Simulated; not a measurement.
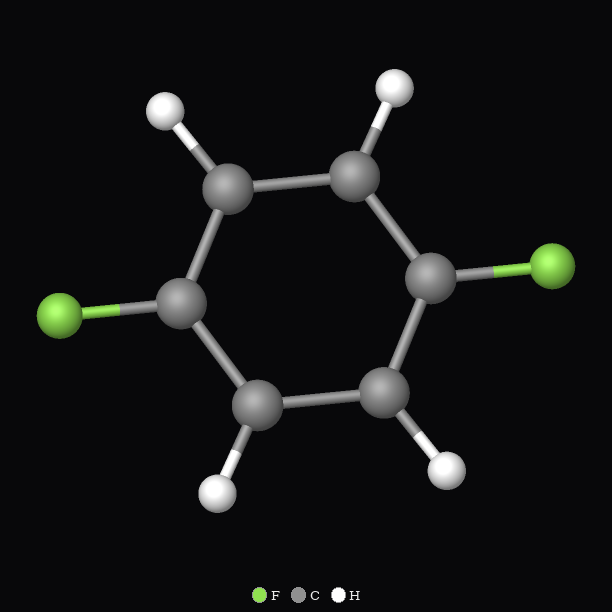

Simulated data, not a measurement (program: the program).

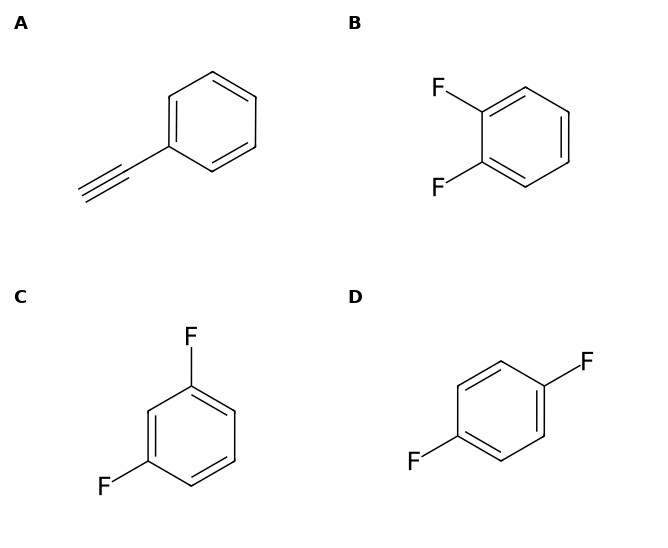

The first picture shows one of the molecules drawn in the second. Which?

D, `Fc1ccc(F)cc1`.

Cost: 4 timed runs behind this (inputs of 12 to 14 atoms) took 11 to 21 s of wall time each, on 2 threads of AMD EPYC 7R13. The hosts were shared, and the program was a development build.
